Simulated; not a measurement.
In doubt: masses and optical values from hybrid runs of this build are listed as unsure (in some of the runs), which bears on the screening that GW takes from such a start.

Two G0W0 runs on GeS (puckered monolayer (GeS type)).

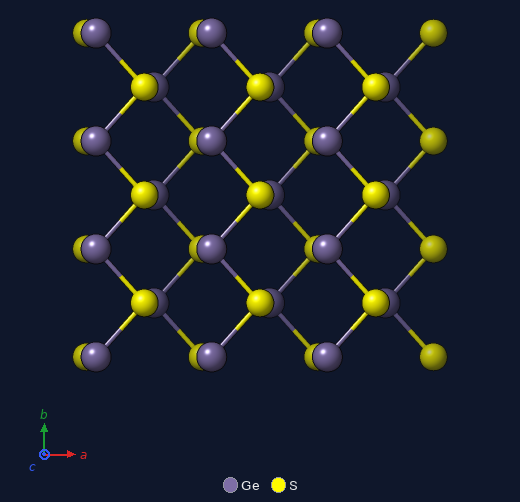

The structure (germanium purple, sulfur yellow). 3×3×1 cells are drawn. Some periodic images of atoms are drawn too.

The cell holds 4 atoms: 2 Ge and 2 S. Cell: a = 3.970 Å, b = 3.705 Å, c = 28.000 Å, α = 90.0°, β = 90.0°, γ = 90.0°. Vacuum lies along c.

```xyz
4
Lattice="3.9697 0.0000 0.0000 0.0000 3.7054 0.0000 0.0000 0.0000 28.0000" Properties=species:S:1:pos:R:3
Ge    0.3629    0.0000   15.2008
S     2.0189    1.8527   15.1410
Ge    2.3478    1.8527   12.7992
S     0.0340    0.0000   12.8590
```

The structure was relaxed with LDA. The runs that relaxed it are not among those shown. PAW set soft_2, made with PBE.

The first (start HSE06, 6×6×1 mesh, 501 empty bands, screening to 66 eV; 1 × NVIDIA H100 80GB HBM3 (shared by 6 runs) with 3 threads of AMD EPYC 7R13 (Zen 3), shared host) gave, on its mesh: starting gap 2.12 eV, G0W0 gap 2.44 eV, mean of 1 + 4πα/V (set by the cell height) 2.46, 3.9 min.

**Question.** The second changes start from HSE06 to LDA and mesh from 6×6×1 to 8×8×1. What does it give?

It gave: starting gap 1.21 eV, G0W0 gap 1.88 eV, mean of 1 + 4πα/V (set by the cell height) 3.33, 2.8 min. The G0W0 gap moves by −0.56 eV, −0.91 eV from the start and +0.35 eV from the correction. Σc changes by −0.22 eV at the valence top and −0.49 eV at the conduction bottom, and Σx − Vxc between them by +0.61 eV.

Limits: not at the basis limit; coarse mesh for a sheet; no spin-orbit coupling.

[Paths, hosts, dates, memory and timing lines, banners, echoed tables and standing remarks are left out of the program output.]

[Logs are printed without paths, hosts, clocks, repeated set-up lines and the standing remarks that a program may print on its own settings, such as how far it seeks lower states.]

[Runs of the session that timed out or met a known fault of the program may be left out.]

[Cells called generated may have been cut or substituted from an entry of the Crystallography Open Database or the Materials Project.]

[Hosts, paths, dates, database ids (printed as entryN), source tags and the programs' standing remarks are cut or masked in the printed files.]
